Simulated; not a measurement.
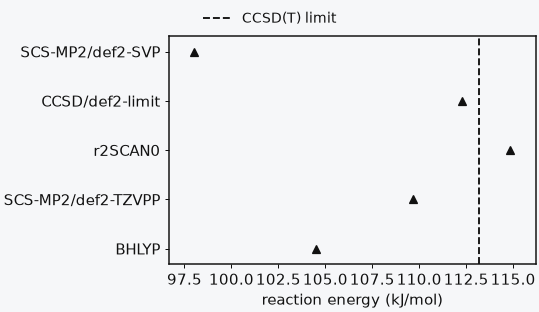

Electronic reaction energy of C₃H₁₀BN (CB(C)CN) + InH₂OCl ([OH][InH][Cl]) → CH₄ClInO (C[O][InH][Cl]) + C₂H₈BN (CBCN) (SMILES in brackets) at several levels (functionals in def2-TZVPP unless a basis is named), isolated molecules at PBE0-D4 triple-zeta geometries, minima by their frequencies, no zero-point or thermal terms. The line is frozen-core CCSD(T) at the basis limit (MP2 extrapolated from triple and quadruple zeta, plus CCSD(T) less MP2 in a smaller set). The distance of SCS-MP2/def2-SVP and SCS-MP2/def2-TZVPP to the limit includes basis error. Core potentials past Kr.

Q: What range do the values span, the line included?

A: From 98.0 kJ/mol (SCS-MP2/def2-SVP) to 114.8 kJ/mol (r2SCAN0).

Q: What do zero-point energy and temperature add?

A: Zero-point change −1.4 kJ/mol; at 298.15 K and 1 bar the CCSD(T) limit plus thermal terms gives an enthalpy of reaction of 112.3 and a free energy of 110.3 kJ/mol (harmonic PBE0-D4 modes, ideal gas).

Note: outer-core shells are correlated without core-valence functions, which makes the correlated values less sure; spin-orbit coupling is left out, and with In it can shift these values; one conformer of each flexible molecule.
